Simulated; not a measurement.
# LaZn5 (P6/mmm): melt, quench and glass, part 2 of 4

Aim: pack the atoms of LaZn5 (P6/mmm) at random at 1.15 times the crystal's volume, melt them at 2040 K, quench, and relax to a glass.

DFT PBE, scalar-relativistic, plane waves, PAW. The steps go on from the part before.

## 7. Frames from the trajectory

Extended XYZ, with forces in eV/Å:

```xyz
18
Lattice="7.253 0.000 0.000 0.000 7.253 0.000 0.000 0.000 7.253" Properties=species:S:1:pos:R:3:forces:R:3 pbc="T T T" time_fs=120.0 T=2194 dE=1.8858
La    6.476    3.626    1.019   -0.029    1.329   -1.056
La    5.856    3.778    4.751    0.802   -0.588    0.551
La    3.947    0.806    4.745   -0.350   -0.047   -1.061
Zn    2.013    5.768    2.028   -0.402    0.024    0.556
Zn    4.666    6.084    2.234   -0.788   -0.107   -0.070
Zn    6.878    6.025    2.988    1.089    0.502   -0.164
Zn    2.609    5.027    4.610    0.006    0.591   -0.190
Zn   -1.511    7.241    7.294    0.511    0.507   -0.058
Zn    1.347    0.953    1.690   -0.005    0.299    0.217
Zn    4.267    5.250   -0.513    1.337   -0.924    0.326
Zn    3.688    2.144    0.380   -0.215   -0.728   -0.848
Zn    1.644    4.207    6.961    0.859   -0.008   -0.723
Zn    1.097    1.721    6.348    0.117    0.215    0.079
Zn    1.346    3.235    3.534    0.238   -1.049   -0.958
Zn    3.574    3.723    2.080   -0.649    0.466    1.162
Zn    7.826   -0.493    5.178   -0.310   -0.145    0.492
Zn    6.085    1.567    2.609    0.295   -1.939    0.963
Zn    2.568    6.636   -0.413   -2.507    1.601    0.783
18
Lattice="7.253 0.000 0.000 0.000 7.253 0.000 0.000 0.000 7.253" Properties=species:S:1:pos:R:3:forces:R:3 pbc="T T T" time_fs=240.0 T=1842 dE=2.7301
La    6.180    3.814    1.179    0.790   -0.673   -1.692
La    5.838    3.852    4.502    0.302    0.096    2.045
La    3.972    0.998    4.548   -0.905   -0.653    0.550
Zn    1.806    5.698    1.762   -0.007    0.031    0.814
Zn    4.744    6.435    2.287   -1.164   -1.179   -0.717
Zn    7.034    6.143    2.971    0.716   -0.081    0.379
Zn    2.724    5.006    4.846    0.054    0.657   -1.300
Zn   -1.553    7.398    7.183    0.407    0.651   -0.079
Zn    1.455    1.164    1.702   -0.981    0.689    0.911
Zn    4.393    5.318   -0.567   -0.588    0.544    0.246
Zn    3.496    2.279    0.152    1.117    1.049    0.937
Zn    1.511    4.432    6.714   -0.346    0.202    0.803
Zn    1.566    2.011    6.091   -2.041   -0.028   -0.528
Zn    1.289    2.948    3.370   -0.219   -0.597    0.435
Zn    3.211    3.964    2.563    1.392   -0.229   -0.603
Zn    7.882   -0.642    5.311    0.030    0.206    0.644
Zn    6.234    1.184    2.739    0.827    0.487   -0.588
Zn    2.402    7.218    0.091    0.616   -1.173   -2.258
18
Lattice="7.253 0.000 0.000 0.000 7.253 0.000 0.000 0.000 7.253" Properties=species:S:1:pos:R:3:forces:R:3 pbc="T T T" time_fs=360.0 T=1999 dE=2.5763
La    6.407    3.786    1.158    0.475   -0.770    0.139
La    6.026    3.859    5.084    0.790   -0.592   -1.331
La    3.872    0.819    4.344   -0.377    0.166    0.202
Zn    1.986    5.545    1.834   -0.562    0.033    1.573
Zn    4.455    5.954    1.860    0.476    0.626    0.496
Zn    7.333    6.595    3.073    0.424   -2.555   -0.955
Zn    2.608    5.543    4.924   -0.871   -0.349   -1.649
Zn   -1.269    7.631    7.137    0.096    0.258    0.129
Zn    1.327    1.141    1.713    0.220    0.185   -0.735
Zn    4.097    5.042   -0.620    0.725   -0.238    1.277
Zn    3.063    2.648    0.144    0.440   -0.089    0.480
Zn    1.446    4.712    6.896   -0.504   -0.041   -0.738
Zn    1.295    2.273    5.749   -0.318   -0.854    1.127
Zn    1.338    3.346    3.580    0.467    0.093   -1.374
Zn    3.780    3.542    2.569   -0.566    0.065    0.355
Zn    7.620   -0.490    5.360    0.137    0.445    1.759
Zn    6.250    1.236    2.856   -0.199    1.613   -0.613
Zn    2.855    6.916   -0.011   -0.856    2.005   -0.141
18
Lattice="7.253 0.000 0.000 0.000 7.253 0.000 0.000 0.000 7.253" Properties=species:S:1:pos:R:3:forces:R:3 pbc="T T T" time_fs=480.0 T=2658 dE=2.6943
La    6.326    3.622    0.959   -0.381    0.892    0.238
La    6.071    3.741    4.826    0.636    0.103    1.286
La    3.939    1.058    4.010   -0.446   -0.839    0.150
Zn    1.703    5.464    1.943    3.319   -1.163   -2.822
Zn    4.598    6.120    1.890    0.204    0.591   -0.648
Zn    7.532    6.439    3.048   -3.212    0.632    1.338
Zn    1.972    5.654    4.458    1.144   -0.641    0.455
Zn   -1.341    7.698    7.003   -0.822    0.152    0.482
Zn    1.247    1.436    1.376    0.897   -1.020   -0.932
Zn    3.860    5.217   -0.850    0.418    0.098    0.398
Zn    3.464    2.751    0.082    0.386    0.631    0.008
Zn    1.291    4.640    6.606    0.412    1.724    0.206
Zn    1.314    2.321    6.167   -0.418   -0.606   -0.412
Zn    1.246    3.200    3.163    1.153    0.029    0.159
Zn    4.030    4.037    2.953   -1.699   -0.079   -0.612
Zn    7.781    0.100    5.583    0.075   -0.707    0.013
Zn    6.756    1.286    2.926   -1.237    0.888    0.173
Zn    3.105    7.534   -0.454   -0.431   -0.685    0.520
18
Lattice="7.253 0.000 0.000 0.000 7.253 0.000 0.000 0.000 7.253" Properties=species:S:1:pos:R:3:forces:R:3 pbc="T T T" time_fs=600.0 T=2218 dE=3.4216
La    6.212    4.053    0.474    0.730    0.197    2.842
La    6.160    3.889    4.783   -0.541    0.296    0.097
La    3.611    0.975    3.540   -0.186   -0.180    0.598
Zn    1.954    5.688    1.653    1.511    0.139   -1.198
Zn    4.788    5.627    2.720    1.436    2.730   -0.732
Zn    7.308    6.194    2.776   -2.284    0.213   -0.664
Zn    1.813    5.892    4.178    1.134   -0.797    1.430
Zn   -1.461    7.312    7.221   -0.830    0.635    0.564
Zn    1.190    1.573    1.180   -0.542   -0.351    1.590
Zn    3.907    5.967   -1.476    0.746   -0.354   -0.012
Zn    4.030    2.680   -0.706   -0.949   -0.001   -0.390
Zn    1.696    4.556    6.583    0.497    0.676   -0.405
Zn    1.201    2.183    6.215   -0.184   -0.071   -1.655
Zn    1.460    3.443    3.345   -0.607   -0.909   -0.504
Zn    3.692    3.793    2.807   -0.647   -1.537   -1.067
Zn    7.525   -0.245    5.628    0.337    0.027    0.069
Zn    6.845    1.296    3.315    0.479    0.473   -0.489
Zn    2.900    7.787   -0.099   -0.100   -1.184   -0.076
18
Lattice="7.253 0.000 0.000 0.000 7.253 0.000 0.000 0.000 7.253" Properties=species:S:1:pos:R:3:forces:R:3 pbc="T T T" time_fs=720.0 T=2022 dE=3.8256
La    6.268    3.957    0.691    0.537   -0.350    0.773
La    6.496    3.841    4.750   -2.430   -0.994    0.922
La    3.411    0.942    3.727   -0.282   -0.988    0.348
Zn    2.887    5.733    1.510   -1.302   -0.286   -0.582
Zn    4.636    5.569    2.952    2.389    2.206   -0.100
Zn    7.187    6.051    2.555    0.445    0.521   -0.009
Zn    1.562    5.230    4.188    2.885   -0.070   -2.276
Zn   -1.472    7.476    7.775   -0.747   -0.018   -0.427
Zn    0.871    0.959    1.032   -0.552   -0.307    0.818
Zn    3.848    5.983   -1.527    0.667   -0.846    0.126
Zn    3.748    2.968    0.117   -1.524   -0.348   -0.449
Zn    1.719    4.502    6.548    0.680   -0.132    0.622
Zn    1.227    1.986    6.140   -0.284    0.051   -0.633
Zn    1.290    2.917    2.739    0.902    0.367   -0.386
Zn    3.625    3.740    3.497   -1.194   -1.020    0.052
Zn    7.595   -0.941    5.638   -1.231    2.864    2.283
Zn    6.675    1.377    3.088   -0.155   -0.298   -0.538
Zn    2.834    7.646   -0.025    1.195   -0.352   -0.543
```

## 8. The quench, with velocities drawn anew

Input file input.yaml:

```yaml
crystal:
  lattice:
    - [7.2533891756, 0.0, 0.0]
    - [0.0, 7.2533891756, 0.0]
    - [0.0, 0.0, 7.2533891756]
  atoms:
    - { symbol: La, position: [0.8642107722, 0.5455997268, 0.0952371542] }
    - { symbol: La, position: [0.8955370096, 0.5296088625, 0.654841315] }
    - { symbol: La, position: [0.4702298945, 0.1298882195, 0.5137729294] }
    - { symbol: Zn, position: [0.3980004005, 0.7904490156, 0.2082425027] }
    - { symbol: Zn, position: [0.6391354652, 0.7677100655, 0.4069755843] }
    - { symbol: Zn, position: [0.9909118607, 0.8342670871, 0.3522110219] }
    - { symbol: Zn, position: [0.2153180405, 0.720992255, 0.5774116412] }
    - { symbol: Zn, position: [0.7970564552, 0.0307051565, 0.0718901121] }
    - { symbol: Zn, position: [0.1200989775, 0.1321561636, 0.1422654209] }
    - { symbol: Zn, position: [0.5305536519, 0.8248866581, 0.7894290123] }
    - { symbol: Zn, position: [0.5166666618, 0.4092561558, 0.0161236246] }
    - { symbol: Zn, position: [0.2370063133, 0.6207036909, 0.9027022003] }
    - { symbol: Zn, position: [0.16914413, 0.273791889, 0.8464508932] }
    - { symbol: Zn, position: [0.177863977, 0.4021165982, 0.3776699716] }
    - { symbol: Zn, position: [0.4998133053, 0.5156040869, 0.4820820566] }
    - { symbol: Zn, position: [0.0470526755, 0.8702745701, 0.7772557754] }
    - { symbol: Zn, position: [0.9203037991, 0.1898386491, 0.4257663557] }
    - { symbol: Zn, position: [0.39075783, 0.0541955322, 0.9965358603] }
basis:
  ecutwfc: 420
kpoints:
  mp_grid: { grid: [1, 1, 1] }
hamiltonian:
  xc: pbe
scf:
  occupations: { method: gaussian, width: 0.1 }
  convergence: { dr2_threshold: 1.0e-06 }
output:
  forces: true
  stress: true
  eigenvalues: true
md:
  timestep: 3.0
  n_steps: 240
  ensemble: nvt_langevin
  friction: 0.04
  temperature: 2040
  initial_velocities: maxwell_boltzmann
  seed: 7663
  temperature_schedule: [{ n_steps: 240, end_temperature: 300 }]
```

Run with:

```
dft run input.yaml --threads 8 --pin off --max-ram 14336MiB --backend cpu --events-out ev --progress --plain --runs-dir out
```

The program printed, shortened:

```text
Warning: md: disabling space-group detection — thermal motion breaks the input geometry's symmetry, so no spatial operation reduces the k-mesh or symmetrises the density; time reversal is kept, so that k and −k are solved as one point where they differ and the mesh holds both, and exact [...]
Warning: scf.convergence.dr2_threshold = 1e-6 eV is looser than this run's default, which is 1e-7 eV or tighter. The error in the forces grows as the threshold's square root, so leave the key out unless less accurate forces are enough
Warning: output.stress: scf.convergence.dr2_threshold = 1e-6 eV is looser than the 1.8e-9 eV advised for a printed stress (1e-10 eV for each atom of the cell: 18). What an SCF threshold leaves in a stress goes as its square root, and in the free energy as the threshold itself, and one [...]
Warning: RAYON_NUM_THREADS=8 ignored (pool sized by the plan → 8); use --threads N
[...]
md step    10: t =    30.00 fs  T =  1952.9 K (target 1971.1 K)  F+E_penalty+E_count = -68536.97087254 eV  E_kin = 4.543732 eV  P_inst = 3.6229 GPa  (7 SCF iters)
[...]
md step    20: t =    60.00 fs  T =  2369.9 K (target 1898.6 K)  F+E_penalty+E_count = -68537.38165712 eV  E_kin = 5.514099 eV  P_inst = 3.3412 GPa  (7 SCF iters)
[...]
md step    30: t =    90.00 fs  T =  1910.8 K (target 1826.1 K)  F+E_penalty+E_count = -68537.63866855 eV  E_kin = 4.445847 eV  P_inst = 3.3315 GPa  (8 SCF iters)
[...]
md step    40: t =   120.00 fs  T =  2480.0 K (target 1753.6 K)  F+E_penalty+E_count = -68538.48799503 eV  E_kin = 5.770095 eV  P_inst = 2.6148 GPa  (9 SCF iters)
md step    41: t =   123.00 fs  T =  1846.3 K (target 1746.4 K)  F+E_penalty+E_count = -68538.56103029 eV  E_kin = 4.295818 eV  P_inst = 2.1099 GPa  (8 SCF iters)
md step    42: t =   126.00 fs  T =  1987.5 K (target 1739.1 K)  F+E_penalty+E_count = -68538.57786490 eV  E_kin = 4.624240 eV  P_inst = 2.1594 GPa  (8 SCF iters)
```

## 9. The output, continued: quench, thermostat set-point from 2040 to 300 K

Output, continued, shortened:

```text
md step    43: t =   129.00 fs  T =  1606.8 K (target 1731.9 K)  F+E_penalty+E_count = -68538.53698418 eV  E_kin = 3.738458 eV  P_inst = 1.9267 GPa  (7 SCF iters)
[...]
md step    72: t =   216.00 fs  T =  2675.2 K (target 1521.6 K)  F+E_penalty+E_count = -68539.16023044 eV  E_kin = 6.224235 eV  P_inst = 1.9223 GPa  (5 SCF iters)
[...]
md step   130: t =   390.00 fs  T =  1155.1 K (target 1101.1 K)  F+E_penalty+E_count = -68539.41938824 eV  E_kin = 2.687609 eV  P_inst = 0.3220 GPa  (6 SCF iters)
[...]
md step   157: t =   471.00 fs  T =   975.8 K (target 905.4 K)  F+E_penalty+E_count = -68540.53992165 eV  E_kin = 2.270433 eV  P_inst = -0.4449 GPa  (5 SCF iters)
md step   158: t =   474.00 fs  T =   889.7 K (target 898.1 K)  F+E_penalty+E_count = -68540.56358567 eV  E_kin = 2.070031 eV  P_inst = -0.4609 GPa  (5 SCF iters)
```

## 10. The output, continued: quench, thermostat set-point from 2040 to 300 K

The log, continued, shortened:

```text
md step   159: t =   477.00 fs  T =   952.2 K (target 890.9 K)  F+E_penalty+E_count = -68540.58135748 eV  E_kin = 2.215399 eV  P_inst = -0.3818 GPa  (5 SCF iters)
[...]
md step   179: t =   537.00 fs  T =   735.2 K (target 745.9 K)  F+E_penalty+E_count = -68541.01606585 eV  E_kin = 1.710659 eV  P_inst = -1.0637 GPa  (5 SCF iters)
[...]
  atom   7  Zn    -0.15785551     0.02716446    -0.05072497
  atom   8  Zn     0.45159767     0.16508533     0.14570351
[...]
--- Stress (GPa, compression-positive) ---
       -1.360500      -1.520385      -2.315846
       -1.520385      -1.886846      -0.505042
       -2.315846      -0.505042      -3.623772
  P = ⅓ Tr σ = -2.2904 GPa (-22.904 kbar)
--- Band table (eV) ---
[...]
--- MD trajectory: 240 steps, t = 0.0 → 720.0 fs ---
  final state: T = 322.0 K   F+E_penalty+E_count = -68541.43984642 eV   E_kin = 0.749249 eV
```

It took 4.3 min on 8 threads of Arm Neoverse V1, shared host; peak memory 0.58 GiB.

## 11. What the atoms did

One step in 13; energies are changes from step 0; msd is the mean square displacement from the start, the centre of mass held:

```csv
time (fs),T (K),potential energy change (meV/atom),pressure (GPa),msd Zn (Å²),msd La (Å²)
0.0,1927,0.0,4.0,0.000,0.000
39.0,2527,-24.6,3.5,0.082,0.004
78.0,2182,-22.4,3.6,0.218,0.023
117.0,2347,-80.1,2.6,0.268,0.053
156.0,1629,-39.6,2.5,0.282,0.157
195.0,2392,-108.6,2.0,0.386,0.165
234.0,1717,-99.2,2.2,0.535,0.210
273.0,1406,-101.2,1.9,0.620,0.244
312.0,1212,-117.6,1.3,0.694,0.252
351.0,1535,-104.5,1.6,0.737,0.215
390.0,1155,-137.4,0.3,0.706,0.221
429.0,1314,-189.0,-0.6,0.691,0.229
468.0,1013,-197.5,-0.4,0.676,0.246
507.0,935,-206.6,-0.3,0.667,0.231
546.0,626,-229.2,-1.2,0.731,0.225
585.0,761,-218.9,-1.2,0.789,0.230
624.0,617,-209.8,-1.3,0.821,0.177
663.0,296,-212.7,-1.4,0.850,0.164
702.0,544,-240.2,-1.8,0.843,0.174
720.0,322,-249.6,-2.1,0.833,0.169
```

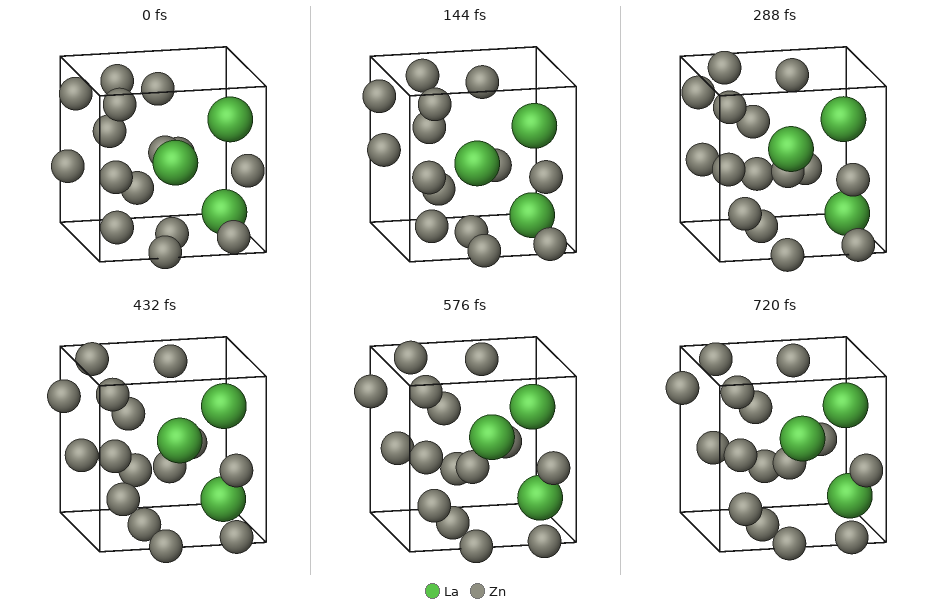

Six frames of the run, seen slightly off an axis. Each atom of the cell is drawn once. Atoms are followed across the cell's faces.

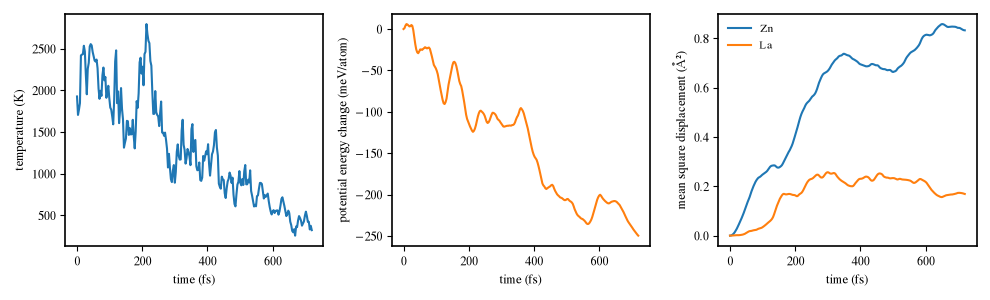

Time series of the run, each on its own scale.

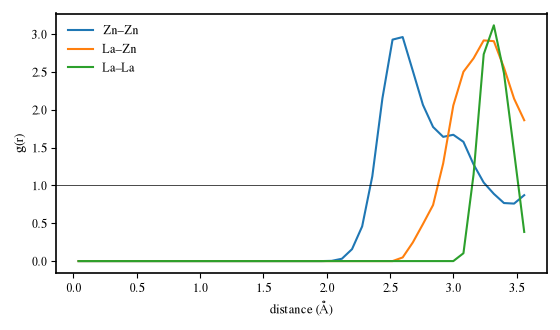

Pair distribution functions over the second half of the run, in bins of 0.08 Å, lightly smoothed, out to 3.6 Å.

First peaks of g(r) (not always the tallest), and, where a minimum follows, the mean number of second-named atoms round a first-named one up to the next minimum:

```
 pair  peak (Å)  height  minimum (Å)  neighbours
Zn–Zn      2.60     3.0            -           -
La–Zn      3.24     2.9            -           -
```

## 12. Positions and forces

Positions (Å) and forces (eV/Å):

```xyz
18
Lattice="7.253 0.000 0.000 0.000 7.253 0.000 0.000 0.000 7.253" Properties=species:S:1:pos:R:3:forces:R:3 pbc="T T T" time_fs=120.0 T=2480 dE=-1.5418
La    6.145    3.736    0.697    1.011   -0.758    0.591
La    6.244    3.794    4.576    0.377   -1.777    0.916
La    3.153    0.808    3.793    0.679   -0.375    0.687
Zn    2.403    5.433    1.619   -0.132   -0.271    1.099
Zn    4.992    5.862    2.413   -0.330    0.440    0.458
Zn    7.530    6.305    3.159   -0.082   -0.647   -2.065
Zn    2.050    5.489    4.367    1.323   -1.459    0.227
Zn    5.951   -0.223    0.255   -0.303    0.975    0.360
Zn    0.935    0.886    1.195   -0.258   -0.880   -0.130
Zn    4.468    5.615    6.201   -0.893    0.221   -0.653
Zn    3.133    2.825    0.198    0.726    0.807    0.745
Zn    1.671    4.818    6.644    0.032   -0.367   -0.098
Zn    1.447    1.861    6.236   -1.951    0.178   -1.224
Zn    1.264    2.788    2.634    0.016    1.095    0.312
Zn    3.739    3.638    3.146   -0.383    0.591   -1.136
Zn    0.071    6.425    5.571    0.163    1.303    1.016
Zn    6.292    0.999    2.946   -0.662    0.902   -0.652
Zn    3.013    0.016    7.375    0.668    0.023   -0.452
18
Lattice="7.253 0.000 0.000 0.000 7.253 0.000 0.000 0.000 7.253" Properties=species:S:1:pos:R:3:forces:R:3 pbc="T T T" time_fs=240.0 T=1992 dE=-1.7959
La    6.252    3.315    0.742   -1.707    0.762    1.411
La    6.230    3.817    4.594   -0.159   -0.726    0.825
La    3.143    0.847    4.306    0.640   -0.378    0.397
Zn    2.718    5.436    1.941   -0.769    0.973   -1.162
Zn    5.087    5.799    2.401   -0.190   -1.338    0.013
Zn    7.780    6.280    2.919    0.057   -0.683   -0.034
Zn    2.397    5.208    4.645   -0.186   -0.524    0.203
Zn    6.118   -0.015    0.195   -1.483    0.323    0.596
Zn    1.171    1.058    1.516   -0.851   -0.311    0.418
Zn    4.323    5.393    6.414   -0.418    0.556    0.235
Zn    2.601    3.050    0.365    0.823   -0.148    0.008
Zn    1.180    4.851    6.928    1.377   -1.130    0.587
Zn    0.876    1.790    6.228   -0.047    0.517   -0.523
Zn    1.220    3.123    2.889   -0.792   -0.043   -0.010
Zn    3.505    3.437    2.916    1.921   -0.052   -0.214
Zn    0.524    6.652    6.018    0.062    1.298   -2.504
Zn    5.776    0.622    2.811    0.879    1.721   -0.244
Zn    3.031    0.328    7.380    0.845   -0.816    0.000
18
Lattice="7.253 0.000 0.000 0.000 7.253 0.000 0.000 0.000 7.253" Properties=species:S:1:pos:R:3:forces:R:3 pbc="T T T" time_fs=360.0 T=1392 dE=-1.7185
La    6.077    3.290    0.858    0.681   -0.066    1.637
La    6.255    3.703    4.948   -1.115   -0.333   -1.853
La    3.435    0.715    4.431   -1.284    0.605    0.563
Zn    2.649    5.619    2.047    1.858   -0.336   -1.213
Zn    5.131    5.833    2.577    0.176   -0.113    0.205
Zn    7.871    6.027    2.650   -2.597   -0.087    0.814
Zn    2.487    5.126    4.610   -0.162   -0.631    0.615
Zn    6.087    0.093    0.078   -0.274   -0.226    0.078
Zn    1.049    1.044    1.703   -0.174    0.454    0.030
Zn    4.461    5.079    6.436   -1.848    1.738    0.710
Zn    2.456    2.922    0.112    0.426    0.261    0.464
Zn    0.927    5.041    6.954    0.943    0.628    0.134
Zn    0.722    1.735    5.965    1.062    1.111    1.075
Zn    1.177    3.228    3.294    1.025   -0.758   -1.349
Zn    3.895    3.599    2.728   -0.529   -0.529    0.445
Zn    0.431    6.892    5.371   -0.372   -2.010   -0.997
Zn    5.728    0.891    3.022    2.078    0.264   -1.258
Zn    2.652   -0.196    7.243    0.103    0.027   -0.100
18
Lattice="7.253 0.000 0.000 0.000 7.253 0.000 0.000 0.000 7.253" Properties=species:S:1:pos:R:3:forces:R:3 pbc="T T T" time_fs=480.0 T=748 dE=-3.6598
La    6.187    3.224    1.057   -0.069    1.476   -0.986
La    6.248    3.705    4.967   -0.911   -1.496   -0.068
La    3.678    0.566    4.413   -0.683    1.162    0.253
Zn    2.828    5.601    1.984    0.198    0.240   -0.091
Zn    5.274    5.820    3.018   -0.587   -0.409   -0.713
Zn    7.711    5.609    2.705    0.781   -0.262   -0.506
Zn    2.290    5.087    4.728    0.224   -0.579   -0.525
Zn    5.854   -0.002    0.058    0.025   -0.198   -0.153
Zn    1.123    0.734    1.703    0.489   -0.781   -0.545
Zn    4.000    5.251    6.652    0.537   -0.712    0.070
Zn    2.408    2.920    0.132    0.403    0.652   -0.075
Zn    0.988    5.165    6.795    0.027    0.480    0.917
Zn    0.808    1.452    6.334   -0.170   -0.382   -0.564
Zn    1.168    2.722    3.034    0.532    0.428    0.560
Zn    3.553    3.282    2.426    0.065   -0.170    0.761
Zn   -0.019    6.645    4.932   -0.167    0.705    0.493
Zn    6.262    0.992    2.785   -0.333   -0.660    0.904
Zn    2.737   -0.064    7.205   -0.361    0.507    0.270
18
Lattice="7.253 0.000 0.000 0.000 7.253 0.000 0.000 0.000 7.253" Properties=species:S:1:pos:R:3:forces:R:3 pbc="T T T" time_fs=600.0 T=551 dE=-3.6221
La    6.379    3.325    0.981   -0.584    0.609    1.369
La    6.122    3.560    5.026    0.564   -0.306   -0.580
La    3.620    0.671    4.478    0.465   -0.469   -0.995
Zn    3.314    5.697    1.821   -0.917   -0.206    0.601
Zn    5.488    5.764    2.924    0.192    0.323    0.126
Zn    8.048    5.756    2.922    0.611   -0.592    0.108
Zn    2.584    4.844    4.832   -0.227   -0.136   -0.547
Zn    5.792   -0.112   -0.061   -0.071    0.422    0.856
Zn    1.079    0.616    1.604    1.019   -0.742   -1.127
Zn    4.280    5.183    6.811   -0.052    0.157   -0.424
Zn    2.551    3.364    0.193    0.504   -0.342    0.054
Zn    1.170    5.301    6.867   -0.563    1.111   -0.020
Zn    1.025    1.686    6.445   -0.100    0.040   -0.606
Zn    1.178    2.314    3.415    0.364    0.988    0.141
Zn    3.449    3.098    2.674    0.147    0.541   -0.088
Zn   -0.163    7.036    5.186    0.542   -0.440   -0.579
Zn    6.472    0.989    2.858   -1.703   -0.502    0.569
Zn    2.852    0.111    7.074   -0.190   -0.455    1.142
18
Lattice="7.253 0.000 0.000 0.000 7.253 0.000 0.000 0.000 7.253" Properties=species:S:1:pos:R:3:forces:R:3 pbc="T T T" time_fs=720.0 T=322 dE=-4.4937
La    6.369    3.380    1.100   -0.015    0.327    0.180
La    6.211    3.502    5.027    0.117   -0.134   -0.317
La    3.644    0.614    4.406    0.118   -0.159   -0.131
Zn    3.186    5.617    2.031    0.215    0.009   -0.239
Zn    5.670    5.847    3.011   -0.487   -0.119   -0.103
Zn    8.189    5.595    2.977   -0.180   -0.094    0.243
Zn    2.555    4.656    4.873   -0.158    0.027   -0.051
Zn    5.641   -0.006    0.121    0.452    0.165    0.146
Zn    1.122    0.474    1.501    0.303   -0.237   -0.253
Zn    4.331    5.194    6.689   -0.231    0.069    0.137
Zn    2.541    3.326    0.063    0.610    0.253    0.418
Zn    1.004    5.417    6.882    0.267    0.405    0.079
Zn    1.067    1.699    6.319    0.288   -0.094    0.058
Zn    1.382    2.472    3.364   -0.300    0.173   -0.388
Zn    3.707    3.260    2.715   -0.010   -0.011    0.005
Zn   -0.054    7.074    5.291   -0.271   -0.440   -0.596
Zn    6.510    0.950    2.770   -0.745    0.003    0.930
Zn    2.926    0.007    7.260    0.029   -0.141   -0.117
```

(Continued in part 3 of 4.)
